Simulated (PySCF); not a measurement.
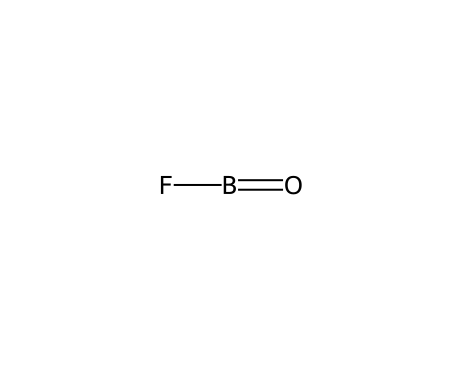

Simulated data, not a measurement (program: PySCF).

Q: Transcribe the drawing into SMILES.

A: O=BF

Q: Give the formula, hydrogens included.

A: BOF.

Q: An optimisation with PBE0-D3(BJ)/def2-SVP gave a structure of which point group?

A: C∞v.

Timing: the PBE0-D3(BJ)/def2-SVP geometry optimisation behind this (3 atoms in its input) took 3.5 s on one thread of Arm Neoverse N1, with a peak memory of 0.23 GiB. The host was shared, so the time is rough.
